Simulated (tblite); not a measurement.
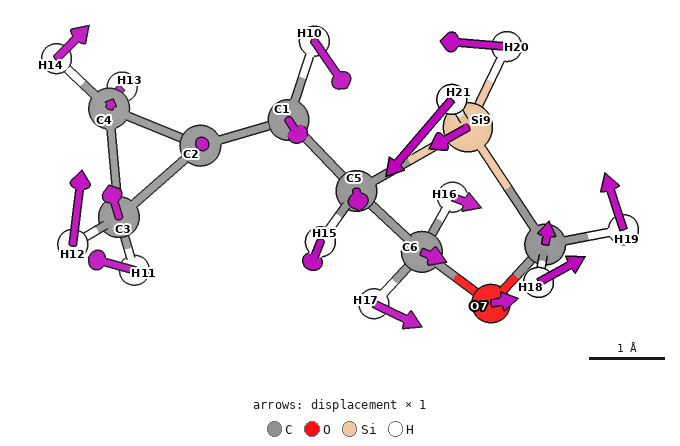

A relaxation of C₇H₁₂OSi. The starting structure is drawn; purple arrows show the displacements, at their true length. The two geometries are superimposed by the best rigid fit.

The picture is a ball-and-stick view, seen at a tilt.

The calculation used tblite, GFN2-xTB geometry optimisation, gas phase. 

> Which element moves most?

Hydrogen: up to 1.39 Å, against 0.73 Å for carbon.

> Describe the change and its energy.

The largest move after the best rigid fit is that of an H atom, 1.39 Å. Largest moves by element: H 1.39 Å, C 0.73 Å, Si 0.68 Å, O 0.39 Å. Among the contacts that change: C–O 1.351 → 1.405 Å, C–O 1.367 → 1.421 Å, C–H 1.129 → 1.081 Å, C–Si 1.885 → 1.918 Å. Among the angles between lasting bonds that change: Si–C–H 103.5° → 115.4°, C–C–Si 93.1° → 101.6°, O–C–H 117.7° → 109.6°. Among other motions, torsion angles change about C–C by about 55°, C–Si by about 35°, C–O by about 30°. The energy falls by 75.4 kJ/mol in 168 geometry steps. The run took 2.7 s on 1 thread of Arm Neoverse N1, on a shared host.
